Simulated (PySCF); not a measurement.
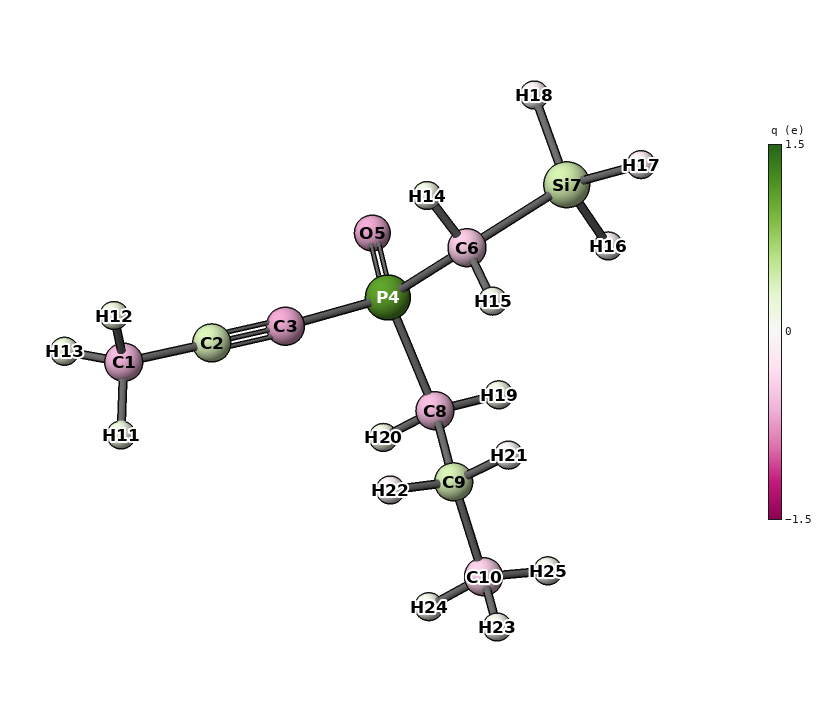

Atoms are coloured by their ESP-fitted charges. The computed structure is the end point of a PBE0-D3(BJ)/def2-SVP optimisation. No frequency run is at hand to confirm it as a minimum. Method: PBE0/pcSseg-1, gas phase (PySCF 2.14.0).

Question: Which atom carries the highest charge (most positive or least negative)?

Answer: P4 (1.09 e).

Question: And the lowest?

Answer: C3, O5 (−0.66 e).

List the ESP-fitted charges.

| atom | value (e) |
| --- | --- |
| C1 | −0.60 |
| C2 | 0.39 |
| C3 | −0.66 |
| P4 | 1.09 |
| O5 | −0.66 |
| C6 | −0.46 |
| Si7 | 0.43 |
| C8 | −0.57 |
| C9 | 0.42 |
| C10 | −0.42 |
| H11 | 0.20 |
| H12 | 0.19 |
| H13 | 0.20 |
| H14 | 0.16 |
| H15 | 0.10 |
| H16 | −0.11 |
| H17 | −0.12 |
| H18 | −0.09 |
| H19 | 0.14 |
| H20 | 0.17 |
| H21 | −0.04 |
| H22 | −0.06 |
| H23 | 0.09 |
| H24 | 0.11 |
| H25 | 0.10 |

The PBE0/pcSseg-1 NMR shielding run behind this (25 atoms in its input) took 2.5 min (wall time) on one thread of Intel Xeon Platinum 8259CL, with a peak memory of 1.3 GiB. The host was shared with other jobs, which can slow a run.
